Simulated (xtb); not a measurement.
**Frequency calculation of CH3Cl3OTi (part 2 of 2)**

Continued. System: CH3Cl3OTi (Ti(OMe)Cl3), SMILES C[O][Ti]([Cl])([Cl])[Cl]. Method: GFN2-xTB (xtb 6.7.1). The geometry was optimised with GFN2-xTB. The settings are looser than a standard set-up, so the numbers are not reference values.

Geometry of the input (Å):
```
Ti -0.2775  0.4478  -1.2692
O  0.0542  -0.0804  0.2567
C  0.3347  -0.5375  1.5341
H  -0.0732  -1.5495  1.6610
H  -0.1210  0.1341  2.2743
H  1.4224  -0.5618  1.6860
Cl 1.4698  0.7983  -2.4353
Cl -1.3642  2.2789  -1.3093
Cl -1.4452  -0.9297  -2.3982
```

**Output, continued**
```
 Mol. C6AA /au·bohr⁶  :       2872.665588
 Mol. C8AA /au·bohr⁸  :     131139.107001
 Mol. α(0) /au        :         91.757622

Wiberg/Mayer (AO) data.
largest (>0.10) Wiberg bond orders for each atom

 ---------------------------------------------------------------------------
     #   Z sym  total        # sym  WBO       # sym  WBO       # sym  WBO
 ---------------------------------------------------------------------------
     1  22 ti   4.791 --     2 o    1.206     9 cl   1.131     7 cl   1.131
                             8 cl   1.130
     2   8 o    2.330 --     1 ti   1.206     3 c    0.982
     3   6 c    3.936 --     2 o    0.982     5 h    0.951     6 h    0.951
                             4 h    0.950
     4   1 h    0.994 --     3 c    0.950
     5   1 h    0.994 --     3 c    0.951
     6   1 h    0.994 --     3 c    0.951
     7  17 cl   1.268 --     1 ti   1.131
     8  17 cl   1.268 --     1 ti   1.130
     9  17 cl   1.268 --     1 ti   1.131
 ---------------------------------------------------------------------------

Topologies differ in total number of bonds
Writing topology from bond orders to xtbtopo.mol

molecular dipole:
                 x           y           z       tot (Debye)
 q only:        0.374      -0.602       1.712
   full:        0.386      -0.618       1.770       4.864
molecular quadrupole (traceless):
Refinement of some symmetry elements was terminated before convergence was reached.
Some symmetry elements may remain unidentified.
Molecule has the following symmetry elements: (C3)
It seems to be the C3 point group
                xx          xy          yy          xz          yz          zz
 q only:       -0.388      -0.077      -0.308       0.250      -0.392       0.696
  q+dip:       -0.440      -0.088      -0.353       0.281      -0.438       0.793
   full:       -0.567      -0.116      -0.450       0.362      -0.569       1.016

           -------------------------------------------------
          |               Frequency Printout                |
           -------------------------------------------------
 projected vibrational frequencies (cm⁻¹)
eigval :       -0.00    -0.00    -0.00    -0.00     0.00     0.00
eigval :      -21.69    44.28    45.47   121.02   121.12   128.53
eigval :      177.93   179.32   339.00   422.62   422.95   574.95
eigval :     1119.36  1120.35  1211.45  1391.31  1440.10  1441.31
eigval :     2898.28  2901.63  2911.25
 reduced masses (amu)
   1: 36.15   2: 29.13   3: 24.50   4: 35.30   5: 34.97   6: 29.35   7:  1.30   8: 20.45
   9: 20.61  10: 35.68  11: 35.62  12: 34.43  13: 20.67  14: 20.48  15: 32.63  16: 41.52
  17: 41.52  18: 27.75  19:  3.81  20:  3.81  21: 15.35  22:  2.56  23:  1.54  24:  1.54
  25:  1.94  26:  1.93  27:  1.21
 IR intensities (km·mol⁻¹)
   1:  0.30   2:  1.09   3:  1.77   4:  0.05   5:  0.07   6:  1.05   7:  0.00   8:  0.22
   9:  0.19  10:  2.53  11:  2.42  12: 10.23  13: 28.72  14: 28.97  15:  6.69  16: 81.29
  17: 81.29  18: 62.78  19:  0.84  20:  0.81  21:133.85  22:  0.20  23:  7.05  24:  7.09
  25: 10.89  26: 10.92  27: 17.52
 Raman intensities (Ä⁴*amu⁻¹)
   1:  0.00   2:  0.00   3:  0.00   4:  0.00   5:  0.00   6:  0.00   7:  0.00   8:  0.00
   9:  0.00  10:  0.00  11:  0.00  12:  0.00  13:  0.00  14:  0.00  15:  0.00  16:  0.00
  17:  0.00  18:  0.00  19:  0.00  20:  0.00  21:  0.00  22:  0.00  23:  0.00  24:  0.00
  25:  0.00  26:  0.00  27:  0.00
 output can be read by thermo (or use thermo option).
 writing <g98.out> molden fake output.
 recommended (thermochemical) frequency scaling factor: 1.0
           -------------------------------------------------
          |             Thermodynamic Functions             |
           -------------------------------------------------

c3  symmetry found (for desy threshold:  0.10E+00) used in thermo

          ...................................................
          :                      SETUP                      :
          :.................................................:
          :  # frequencies                          20      :
          :  # imaginary freq.                       1      :
          :  linear?                             false      :
          :  only rotor calc.                    false      :
          :  symmetry                               c3      :
          :  rotational number                       3      :
          :  scaling factor                  1.0000000      :
          :  rotor cutoff                   50.0000000 cm⁻¹ :
          :  imag. cutoff                  -20.0000000 cm⁻¹ :
          :.................................................:

    mode    ω/cm⁻¹     T·S(HO)/kcal·mol⁻¹    T·S(FR)/kcal·mol⁻¹   T·S(vib)
   ------------------------------------------------------------------------
       1     44.28    -1.50795 ( 38.09%)    -1.09228 ( 61.91%)    -1.25060
       2     45.47    -1.49234 ( 40.61%)    -1.08445 ( 59.39%)    -1.25010
       3    121.02    -0.91952 ( 97.17%)    -0.79461 (  2.83%)    -0.91598
       4    121.12    -0.91902 ( 97.18%)    -0.79435 (  2.82%)    -0.91550
       5    128.53    -0.88490 ( 97.76%)    -0.77678 (  2.24%)    -0.88248
       6    177.93    -0.70066 ( 99.38%)    -0.68045 (  0.62%)    -0.70053
       7    179.32    -0.69633 ( 99.40%)    -0.67815 (  0.60%)    -0.69623
   ------------------------------------------------------------------------

   temp. (K)  partition function   enthalpy   heat capacity  entropy
                                   cal/mol     cal/K/mol   cal/K/mol   J/K/mol
 298.15  VIB  0.155E+04             3864.879     18.747     25.856
         ROT  0.241E+06              888.752      2.981     27.612
         INT  0.375E+09             4753.631     21.727     53.468
         TR   0.244E+28             1481.254      4.968     41.537
         TOT                        6234.8849    26.6956    95.0050   397.5009

       T/K    H(0)-H(T)+PV         H(T)/Eh          T*S/Eh         G(T)/Eh
   ------------------------------------------------------------------------
    298.15    0.993592E-02    0.532489E-01    0.451399E-01    0.810898E-02
   ------------------------------------------------------------------------

         :::::::::::::::::::::::::::::::::::::::::::::::::::::
         ::                  THERMODYNAMIC                  ::
         :::::::::::::::::::::::::::::::::::::::::::::::::::::
         :: total free energy         -23.226328265643 Eh   ::
         ::.................................................::
         :: total energy              -23.234437246479 Eh   ::
         :: zero point energy           0.043312996150 Eh   ::
         :: G(RRHO) w/o ZPVE           -0.035204015313 Eh   ::
         :: G(RRHO) contrib.            0.008108980837 Eh   ::
         :::::::::::::::::::::::::::::::::::::::::::::::::::::
imag cut-off (cm-1) :    5.00
 found            1  significant imaginary frequency
 writing imag mode distorted coords to xtbhess.coord
 for further optimization.

           -------------------------------------------------
          | TOTAL ENERGY              -23.234437246479 Eh   |
          | TOTAL ENTHALPY            -23.181188328758 Eh   |
          | TOTAL FREE ENERGY         -23.226328265643 Eh   |
          | GRADIENT NORM               0.000078044070 Eh/α |
          | HOMO-LUMO GAP               3.302733762541 eV   |
           -------------------------------------------------

------------------------------------------------------------------------
------------------------------------------------------------------------
 total:
 *  cpu-time:     0 d,  0 h,  0 min,  1.430 sec
 * ratio c/w:     0.921 speedup
 SCF:
 *  cpu-time:     0 d,  0 h,  0 min,  0.031 sec
 * ratio c/w:     0.791 speedup
 analytical hessian:
 *  cpu-time:     0 d,  0 h,  0 min,  1.377 sec
 * ratio c/w:     0.923 speedup
```

**File vibspectrum**
```
$vibrational spectrum
#  mode     symmetry     wave number   IR intensity    selection rules
#                         cm**(-1)      (km*mol⁻¹)        IR
     1                      -0.00         0.00000          -
     2                      -0.00         0.00000          -
     3                      -0.00         0.00000          -
     4                      -0.00         0.00000          -
     5                       0.00         0.00000          -
     6                       0.00         0.00000          -
     7        a            -21.69         0.00238         NO
     8        a             44.28         0.22312         YES
     9        a             45.47         0.19070         YES
    10        a            121.02         2.52980         YES
    11        a            121.12         2.41680         YES
    12        a            128.53        10.22572         YES
    13        a            177.93        28.71970         YES
    14        a            179.32        28.96911         YES
    15        a            339.00         6.68583         YES
    16        a            422.62        81.29336         YES
    17        a            422.95        81.29288         YES
    18        a            574.95        62.78332         YES
    19        a           1119.36         0.83722         YES
    20        a           1120.35         0.80509         YES
    21        a           1211.45       133.84786         YES
    22        a           1391.31         0.19557         YES
    23        a           1440.10         7.05177         YES
    24        a           1441.31         7.09471         YES
    25        a           2898.28        10.88709         YES
    26        a           2901.63        10.91937         YES
    27        a           2911.25        17.52372         YES
$end
```

**Standard error**
```
normal termination of xtb
```

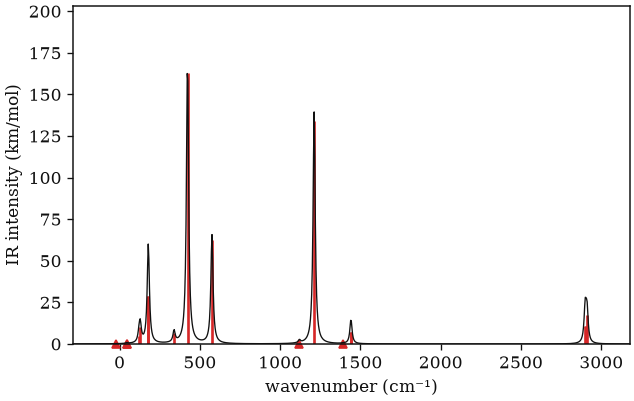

*Harmonic infrared spectrum, unscaled: sticks (degenerate modes added up, dark ones marked on the axis) with a Lorentzian envelope of 16 cm⁻¹ full width, scaled to the tallest stick; imaginary modes are drawn at negative wavenumbers.*

21 modes from 22i to 2911 cm⁻¹, 1 imaginary beyond 8i (22i cm⁻¹): not a clean minimum; so soft a mode can be a shallow saddle, an incomplete relaxation or noise of the force constants. The strongest line is at 423 cm⁻¹ (163 km/mol).

**Summary**

| quantity | value |
| --- | --- |
| outcome | converged |
| electrons treated | 38 |
| total energy | −23.234437 hartree |
| dispersion energy | −0.007233 hartree |
| basis functions | 51 |
| HOMO | −11.98 eV |
| LUMO | −8.68 eV |
| zero-point energy | 0.043313 hartree |
| dipole moment | 4.87 D |
| wavenumbers, lowest and highest | 22i and 2911 cm⁻¹ |
| hardware | 1 thread of Intel Xeon @ 2.50GHz (Skylake/Cascade Lake), 189 GiB of memory available, shared host |
| wall time | 1.6 s |
| peak memory | 0.073 GiB |

**Notes**

Settings noted for this run: method = gfn2-xtb; task = frequencies; x = {"hess_step": 0.05}; geo = {"prev": "A"}. These settings are looser than, or depart from, a standard set-up, so the numbers are not reference values for this system.
